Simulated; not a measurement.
**C4H6 (cyclobutene) at wB97X/def2-SVP**

What is the electronic atomisation energy of C4H6 (cyclobutene) at wB97X/def2-SVP? 

Program for the calculation: unnamed code.

### Step 1. The molecule

C4H6 has 10 atoms, charge 0, and is taken as a singlet. As SMILES, `C1=CCC1`. The shape is that of a PBE0-D4/def2-TZVP optimisation.

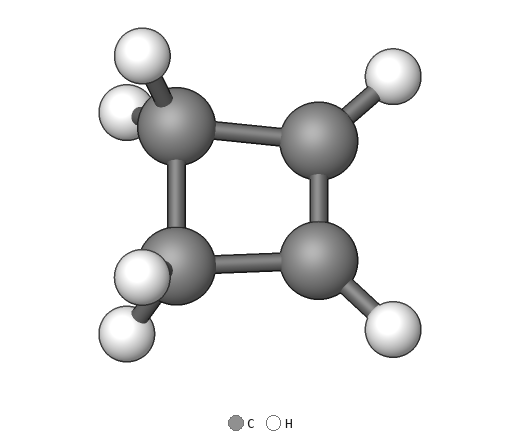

Viewed from a chosen angle; carbon grey, hydrogen white.

### Step 2. A single-point energy at wB97X/def2-SVP

Input file run.yaml:

```yaml
crystal:
  periodic: [false, false, false]
  atoms:
    - symbol: C
      position_ang: [-0.330000, 1.010500, -0.386400]
    - symbol: C
      position_ang: [-1.095000, 0.121800, 0.249600]
    - symbol: C
      position_ang: [0.015700, -0.884200, 0.415100]
    - symbol: C
      position_ang: [0.909300, 0.154000, -0.327900]
    - symbol: H
      position_ang: [-0.516400, 1.994800, -0.800900]
    - symbol: H
      position_ang: [-2.137500, 0.111500, 0.547000]
    - symbol: H
      position_ang: [-0.118800, -1.833400, -0.110700]
    - symbol: H
      position_ang: [0.317500, -1.095900, 1.444600]
    - symbol: H
      position_ang: [1.737300, 0.553600, 0.264000]
    - symbol: H
      position_ang: [1.301000, -0.184000, -1.291300]
basis:
  gaussian: {orbitals: def2-SVP}
hamiltonian: {xc: {name: wB97X}}
accuracy: high
output: {orbitals: {seedname: orbitals}}
```

Started as:

```sh
$ dft run run.yaml --threads 1 --pin off --max-ram 3480MiB --events-out events.jsonl --progress --plain --runs-dir runs
```

The program printed:

```text
Warning: RAYON_NUM_THREADS=1 ignored (pool sized by the plan → 1); use --threads N
Functional definition: wB97X
  name "wB97X"
  parameter omega = 0.3/bohr
  parameter cx = 0.157706
  parameter cx1 = 0.726479
  parameter cx2 = 1.04760
  parameter cx3 = -5.70635
  parameter cx4 = 13.2794
  parameter css1 = -4.33879
  parameter css2 = 18.2308
  parameter css3 = -31.7430
  parameter css4 = 17.2901
  parameter cos1 = 2.37031
  parameter cos2 = -11.3995
  parameter cos3 = 6.58405
  parameter cos4 = -3.78132
  exchange = spin_sum(e_x_unif_sr(omega)*poly(b97_u_x, 1 - cx, cx1, cx2, cx3, cx4)) + cx*exact_x_sr(omega)
      + exact_x_lr(omega)
  correlation = spin_sum(e_c_pw_same_spin*poly(b97_u_same, 1, css1, css2, css3, css4))
      + integral(e_c_pw_opposite_spin*poly(b97_u_opposite, 1, cos1, cos2, cos3, cos4))
2113 factors; integrals over basis functions are off by at most 3.3e-9 eV
336 factors; integrals over basis functions are off by at most 2.4e-9 eV
mean field evaluation 1: about -4237.5074 eV, gradient 3.1e1 eV
mean field evaluation 2: about -4238.8568 eV, gradient 2.3e1 eV
mean field evaluation 4: about -4240.0428 eV, gradient 3.9e-1 eV
mean field evaluation 8: about -4240.0389 eV, gradient 4.2e-3 eV
mean field evaluation 16: about -4240.0389 eV, gradient 1.3e-6 eV
mean field -4240.03894738 eV, -155.8185573147 hartree, gradient 3.0e-8 eV, S^2 0.000000; 0 other end points of the search recorded, 0 dependent functions left out
reference -4240.03894458 eV, -155.8185572116 hartree; 15, 15 occupied and 71, 71 virtual orbitals, 2113 factors
Total energy: -4240.03894458 eV, -155.8185572116 hartree
```

Run time: 23 s. Hardware: 1 thread of Arm Neoverse V1, shared host; peak memory 0.45 GiB.

### Step 3. The C atom at the same level

Input file run.yaml:

```yaml
crystal:
  periodic: [false, false, false]
  atoms:
    - {symbol: C, position_ang: [0.000000, 0.000000, 0.000000]}
basis:
  gaussian: {orbitals: def2-SVP}
magnetization: {spin_polarized: true, initial_magnetization: 2}
hamiltonian: {xc: {name: wB97X}}
accuracy: high
```

Run the same way, it converges to -37.80174 Eh (log not shown).

### Step 4. The H atom at the same level

Input file job.yaml:

```yaml
crystal:
  periodic: [false, false, false]
  atoms:
    - {symbol: H, position_ang: [0.000000, 0.000000, 0.000000]}
basis:
  gaussian:
    orbitals: def2-SVP
magnetization:
  spin_polarized: true
  initial_magnetization: 1
hamiltonian:
  xc: {name: wB97X}
accuracy: high
```

Started as:

```sh
$ dft run job.yaml --threads 1 --pin off --max-ram 3480MiB --events-out events.jsonl --progress --plain --runs-dir runs
```

The program printed:

```text
Warning: RAYON_NUM_THREADS=1 ignored (pool sized by the plan → 1); use --threads N
[... 17 set-up lines as earlier in the session ...]
      + exact_x_lr(omega)
[... 1 set-up line as earlier in the session ...]
      + integral(e_c_pw_opposite_spin*poly(b97_u_opposite, 1, cos1, cos2, cos3, cos4))
15 factors; integrals over basis functions are off by at most 8.9e-10 eV
15 factors; integrals over basis functions are off by at most 7.0e-10 eV
mean field evaluation 1: about -13.6047 eV, gradient 1.1e0 eV
mean field evaluation 2: about -13.6196 eV, gradient 2.8e-1 eV
mean field evaluation 4: about -13.6221 eV, gradient 4.2e-5 eV
mean field evaluation 8: about -13.6221 eV, gradient 8.8e-11 eV
mean field -13.62211750 eV, -0.5006035846 hartree, gradient 3.3e-9 eV, S^2 0.750000; 0 other end points of the search recorded, 0 dependent functions left out
reference -13.62211771 eV, -0.5006035924 hartree; 1, 0 occupied and 4, 5 virtual orbitals, 15 factors
Total energy: -13.62211771 eV, -0.5006035924 hartree
```

Wall time 0.55 s (1 thread of Arm Neoverse V1, shared host); peak memory 0.091 GiB.

### Step 5. Outcome

Level: wB97X/def2-SVP.

| quantity | value |
| --- | --- |
| molecule: total energy | -155.81856 Eh |
| molecule: HOMO energy | -9.50 eV |
| molecule: LUMO energy | 2.96 eV |
| molecule: HOMO–LUMO gap | 12.46 eV |
| C atom: total energy | -37.80174 Eh |
| C atom: ⟨S²⟩ | 2.005 |
| H atom: total energy | -0.50060 Eh |
| H atom: ⟨S²⟩ | 0.750 |
| electronic atomisation energy | 43.755 eV |

What this shows: Taking the molecule apart into free atoms costs 43.76 eV (1009 kcal/mol), before zero-point energy and without spin-orbit coupling.
